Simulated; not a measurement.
# Structure: Arsenene, 1 layers

Arsenene, 1 layers; a = 3.610 Å in the plane. The atoms were relaxed with PBE with D3(BJ) dispersion.

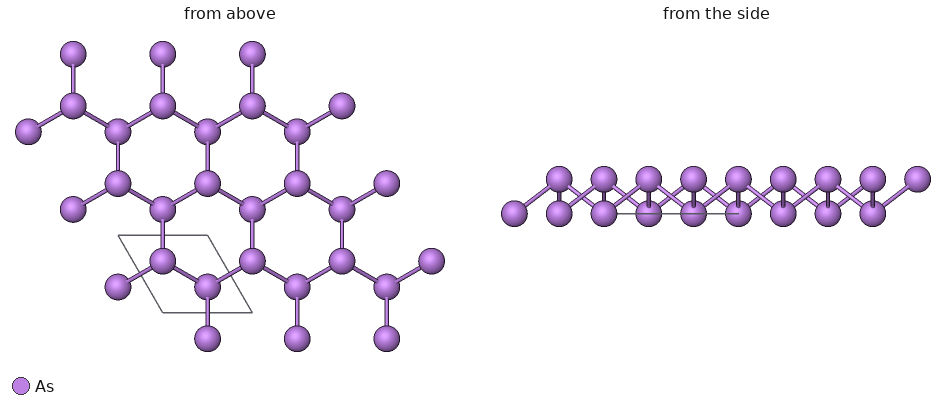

The atoms lie in two planes 1.39 Å apart, so the sheet is buckled. Each As has three As neighbours, 2.50 Å away.

Run time: 22 s on 2 threads of AMD EPYC 7R43 (Zen 3), shared host (relaxation of atoms, PBE-D3(BJ), As, 2 atoms, k-mesh 12×12×1, cutoff 420 eV).
